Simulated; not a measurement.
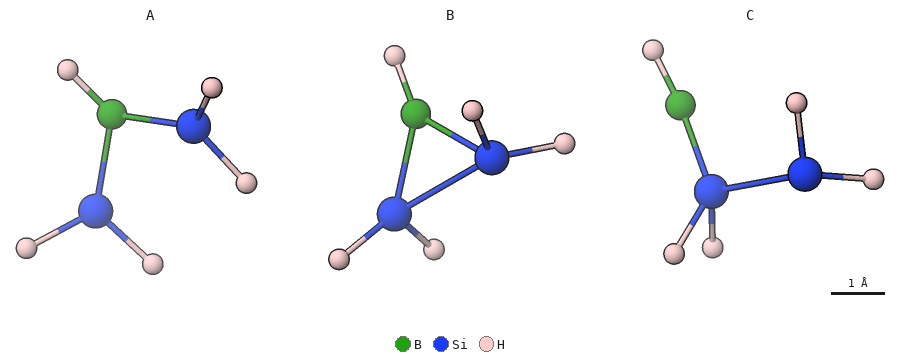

3 geometries from one relaxation of BSi₂H₅, in shuffled order. A ball-and-stick model, seen at a tilt.

Computed with RKS PBE-D4/def2-SVP. Set-up: force threshold 0.03 eV/Å; at most 250 steps.

### Order the frames from highest to lowest energy.

C, B, A. They are steps 0, 9, 24, at +328.8 kJ/mol, +89.6 kJ/mol relative to the last. The atom that moves furthest after the best rigid fit is a Si atom (1.09 Å). Largest moves by element: Si 1.09 Å, H 1.07 Å, B 0.72 Å. Some distances before and after: B–Si 3.359 → 1.893 Å, Si–Si 2.320 → 2.785 Å, H–Si 1.420 → 1.509 Å, B–Si 1.833 → 1.893 Å. New bonds form, among them: B–Si (3.36 → 1.89 Å). Bond angles that change, for instance: H–Si–H 62.4° → 109.3°, Si–B–H 167.3° → 126.0°, B–Si–H 117.3° → 123.8°. After 22 accepted moves (24 points after the start) the energy has fallen by 328.8 kJ/mol. Largest force component: 2 eV/Å at the start, 0.0039 eV/Å at the end. The line search rejected the trial steps at points 19, 21 of the run, counted from 0. The run took 23 s on 2 threads of AMD EPYC 7R32 (shared host).
